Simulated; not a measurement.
## Electronic structure of CH₃BFNO in real space

```csv
atom,x (Å),y (Å),z (Å)
O,0.0339,1.3907,0.7540
C,0.3786,0.2452,0.0952
F,1.5093,0.4895,-0.6581
B,-0.0570,-1.1802,0.4785
N,-0.6022,-0.5234,-0.5827
H,0.1215,2.1341,0.1449
H,-0.0766,-2.1921,1.0888
H,-1.2153,-0.4208,-1.3764
```

Geometry: PBE0-D4/def2-TZVP.

The calculation used RKS PBE0-D4/def2-TZVPP.

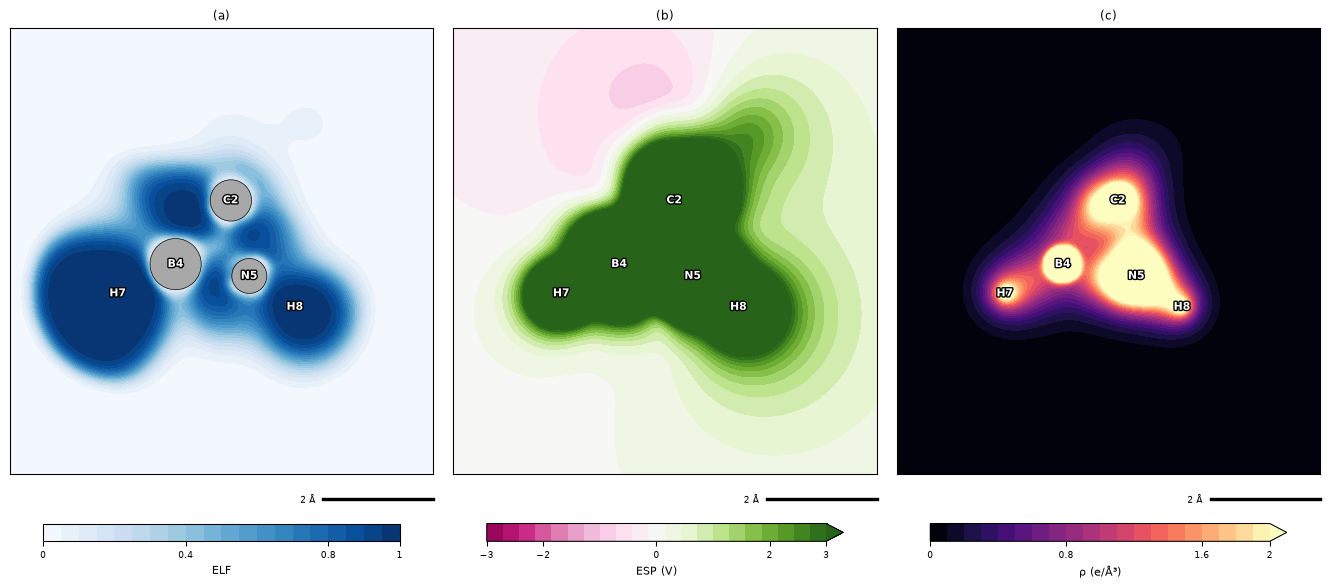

Figure 1. (a) electron localisation function; (b) molecular electrostatic potential; (c) electron density on the plane of atoms C2, B4 and H7. Grey discs cover the atomic cores in the ELF map.

### What does the map show?

The plane passes through C, B, N and H nuclei.
B–N (1.36 Å): ρ is about 2 e/Å³ halfway; the ELF peaks at about 0.85 between the atoms: a polar covalent bond.
C–N (1.42 Å): ρ at the midpoint is about 2 e/Å³; the ELF peaks at about 0.85 between the atoms (a shared electron pair).
C–B (1.54 Å): the density is about 1.4 e/Å³ at the midpoint; the ELF peaks at about 0.85 between the atoms: a covalent bond.
N–H (1.01 Å): ρ is about 2.9 e/Å³ halfway; the ELF climbs to about 1 towards the hydrogen, as it does in any bond to H (a covalent bond by its length).
In this plane, outside the dense part of the molecule, the potential is most negative (−0.9 V) near O1, which lies off the plane.

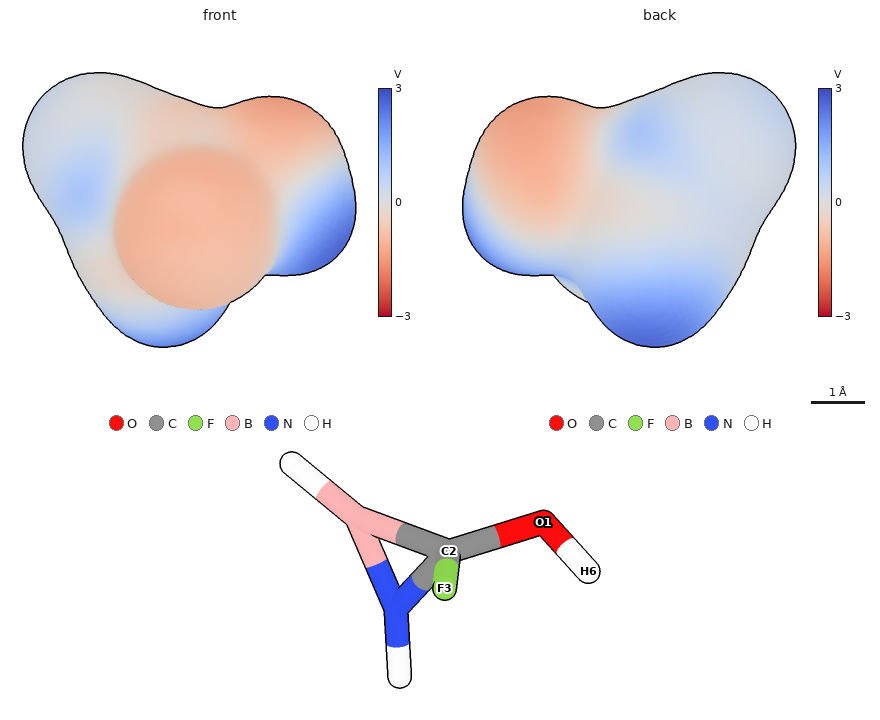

Figure 2. The molecular electrostatic potential painted on the density surface at 0.002 e/bohr³, seen from the front and from behind; the colour scale runs from red (negative) to blue (positive). The bare structure is drawn below in the same view.

### Where is the surface potential most negative and most positive?

The most negative region (about −1.4 V) lies over O1, the most positive (about +2.5 V) over H6 and H8. O1 is a likely acceptor of a hydrogen bond.

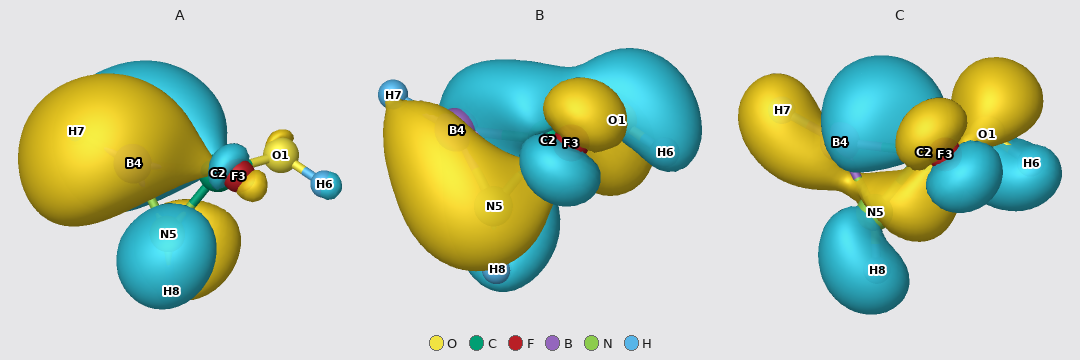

Figure 3. Three frontier orbitals at ±0.08 Å⁻³ᐟ² (yellow and cyan are the two phases), in no order.

### Order the three orbitals by energy and name them.

B is the HOMO−1 (−9.01 eV). It lies mainly on N5 (about 35 %), O1 (about 25 %), B4 (about 15 %), F3 (about 10 %) and C2 (about 10 %); largely a combination of lone pairs on N5, O1 and F3. C is the HOMO (−7.83 eV). By Hirshfeld shares it lies mainly on C2 (about 25 %), O1 (about 20 %), B4 (about 20 %), N5 (about 15 %) and F3 (about 10 %). A is the LUMO (−0.26 eV). By Hirshfeld shares it lies mainly on B4 (about 60 %), N5 (about 20 %), H7 (about 10 %) and C2 (about 5 %).

### What is the HOMO–LUMO gap?

7.57 eV between the orbital energies.

Cost: the PBE0-D4/def2-TZVPP single point behind this (8 atoms in its input) took 2.2 s on 2 threads of Arm Neoverse V2. Command: `dft run in.yaml --threads 2 --pin off --events-out ev --progress --plain --max-ram 4352MiB`. The host was shared, and the program was a development build.
